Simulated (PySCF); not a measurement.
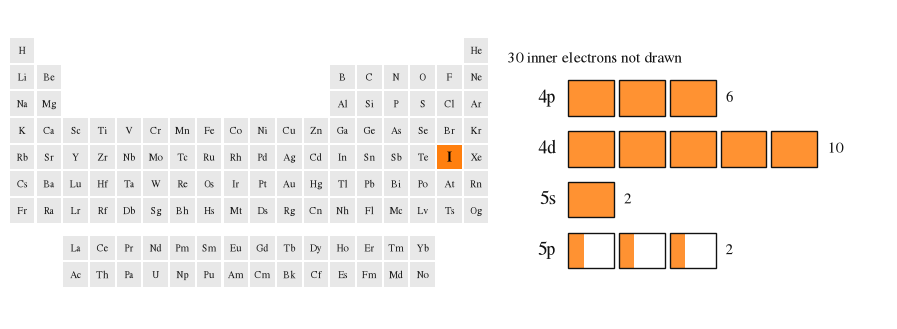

Figure 1. Left, the place of iodine in the periodic table; right, the outer shells of the nominal configuration: a box for each of the 2l + 1 orbitals, shaded by the share of the shell that is filled, with the electron count at the right.

# Run report: I³⁺, atomic calculation

- system: I³⁺, configuration 1s2 2s2 2p6 3s2 3p6 3d10 4s2 4p6 4d10 5s2 5p2, multiplicity 3.
- method: unrestricted LC-wPBE, aug-cc-pwCVTZ-DK3 plus 1 even-tempered diffuse shell per l, spin-free X2C-1e, Gaussian nucleus (PySCF)

### The input
```python
from pyscf import gto, scf, dft, mp, cc
import basis_set_exchange as bse
mol = gto.M(atom="I 0 0 0", charge=3, spin=2, symmetry="D2h",
            basis=gto.basis.parse(bse.get_basis("aug-cc-pwCVTZ-DK3", elements=["I"], fmt="nwchem", augment_diffuse=1)),
            nucmod="G")
mf = dft.UKS(mol, xc="LC_WPBE").sfx2c1e()
mf.irrep_nelec = {'Ag': (9, 9), 'B1g': (2, 2), 'B2g': (2, 2), 'B3g': (2, 2), 'B1u': (4, 3), 'B2u': (4, 3), 'B3u': (3, 3)}
mf.kernel()
```

The script is an equivalent of what the driver set up; the driver started from orbitals of its own, so the log can be shorter than this script's would be, and it computed the properties (radii, ⟨L²⟩, response) afterwards. It held the occupations shell by shell, which the script's counts by irreducible representation don't always enforce.

### Output (extracts)
```
damping factor = 0
level_shift factor = 0
DIIS = <class 'pyscf.scf.diis.CDIIS'>
diis_start_cycle = 1
diis_space = 10
diis_damp = 0
SCF conv_tol = 1e-09
SCF conv_tol_grad = None
number electrons alpha = 26  beta = 24
XC functionals = LC_WPBE
    O. A. Vydrov and G. E. Scuseria.,  J. Chem. Phys. 125, 234109 (2006)
cycle= 1 E= -7112.7011202177  delta_E= -0.0171  |g|= 0.0596  |ddm|= 0.508
cycle= 2 E= -7112.70139144493  delta_E= -0.000271  |g|= 0.0103  |ddm|= 0.0645
cycle= 3 E= -7112.7014029569  delta_E= -1.15e-05  |g|= 0.00137  |ddm|= 0.012
cycle= 4 E= -7112.70140435563  delta_E= -1.4e-06  |g|= 0.000303  |ddm|= 0.00356
cycle= 5 E= -7112.70140438163  delta_E= -2.6e-08  |g|= 0.000125  |ddm|= 0.000393
cycle= 6 E= -7112.70140438501  delta_E= -3.38e-09  |g|= 1.36e-05  |ddm|= 0.000106
cycle= 7 E= -7112.70140438506  delta_E= -5.28e-11  |g|= 1.22e-06  |ddm|= 1.81e-05
converged SCF energy = -7112.70140438506  <S^2> = 2.0030215  2S+1 = 3.0020137
```

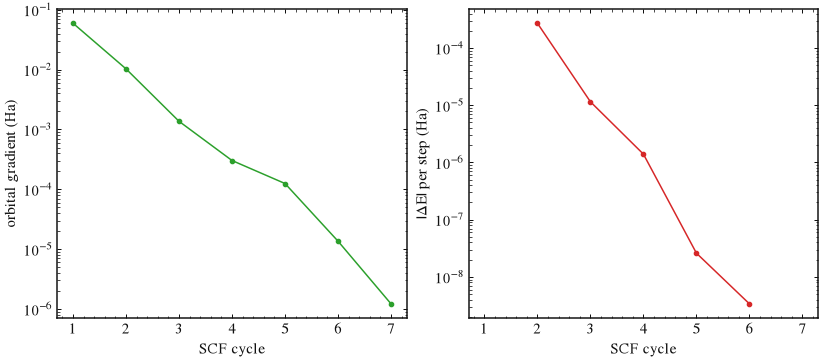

Figure 2. Convergence: orbital gradient and change of the energy from step to step (the smallest changes aren't drawn) against the SCF cycle. The residual falls at every step. It goes from 0.060 to 1.2×10⁻⁶ in 7 steps.

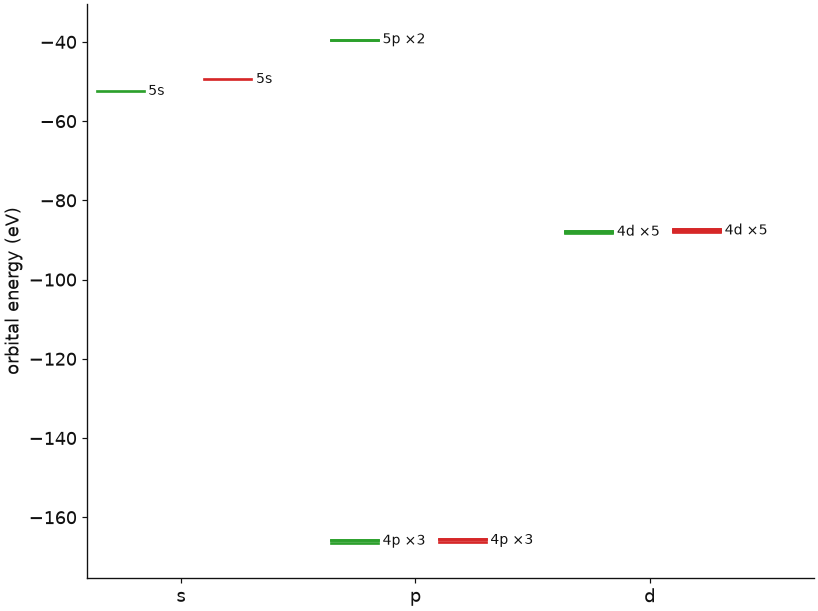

Figure 3. Orbital energies of the mean field, from the top down to −166.4 eV, by angular momentum, α spin at the left of each column and β at the right; ×n counts the orbitals under one label. The highest filled orbital is 5p α at −39.4 eV, the lowest empty one p α at −31.1 eV.

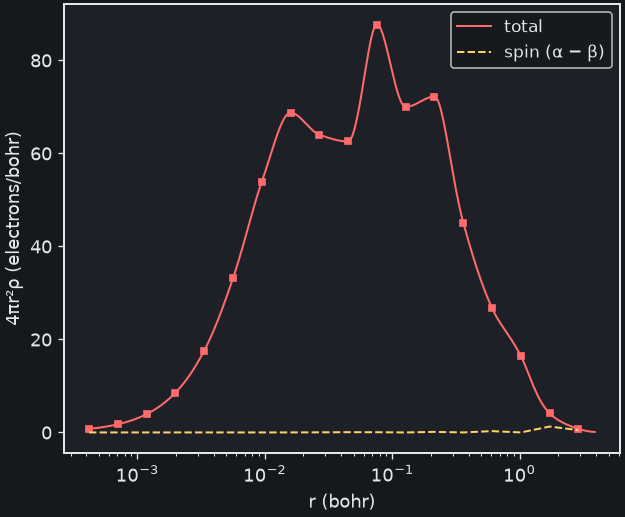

Figure 4. Spherically averaged radial density 4πr²ρ of the mean field and its spin part; markers are the stored points, which are sparse, and the line is a monotone interpolation between them. The largest stored value is 87.7 electrons/bohr at r = 0.076 bohr. Root-mean-square radii of the shells: 3p 0.336, 4s 0.787, 4p 0.845, 4d 0.989, 5s 1.94, 5p 2.23 bohr.

### Summary

| quantity | value |
| --- | --- |
| outcome | converged |
| total energy | −7112.7014 hartree |
| ⟨S²⟩ | 2.003 |
| ⟨L²⟩ | 2.01 |
| SCF iterations | 7 |
| hardware | 1 CPU thread, shared host |
| CPU time | 13 s (integrals apart) |

### Remarks

Radii and densities are those of the two-component orbitals, without the picture-change correction, so the innermost s shells come out slightly too small (about 1 % for 1s near Z = 40, more for heavier atoms).
